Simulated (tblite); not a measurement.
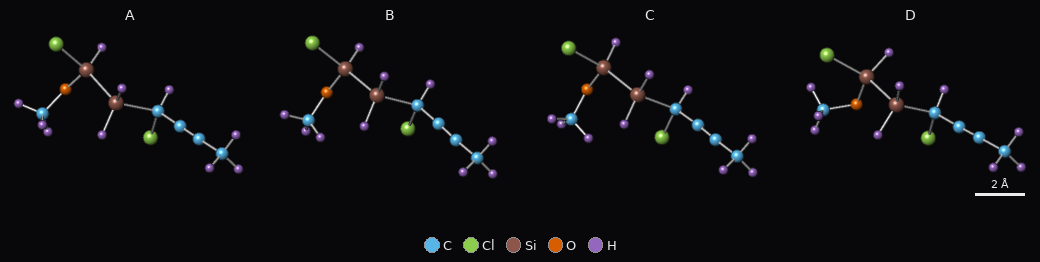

4 geometries from one relaxation of C5H10Cl2OSi2, in shuffled order. The picture is a ball-and-stick view, seen at a tilt.

Level of theory: tblite 0.8.0, GFN2-xTB geometry optimisation, gas phase. 

> Put them in the order of the run, from the start to the converged end.

D, A, B, C. They are steps 0, 74, 127, 226, at +104.8 kJ/mol, +4.98 kJ/mol, +1.78 kJ/mol relative to the last. After 226 geometry steps the energy has fallen by 104.8 kJ/mol. The largest moves after the best rigid fit, 1.73 Å, are those of H atoms. Largest moves by element: H 1.73 Å, O 0.74 Å, C 0.52 Å, Cl 0.45 Å, Si 0.42 Å. Some distances before and after: O–Si 1.717 → 1.616 Å, C–Si 1.845 → 1.928 Å, Si–Si 2.252 → 2.316 Å, C–C 1.495 → 1.445 Å. Bond angles that change, for instance: Si–O–C 107.1° → 132.1°, Si–Si–H 104.9° → 121.4°, O–Si–H 109.8° → 96.8°. Among other motions, groups turn about O–Si by about 55°.

Cost: the GFN2-xTB geometry optimisation behind this (20 atoms in its input) took 2.8 s of wall time on one thread of Arm Neoverse V2, with a peak memory of 0.18 GiB. The host was shared with other jobs, which can slow a run.
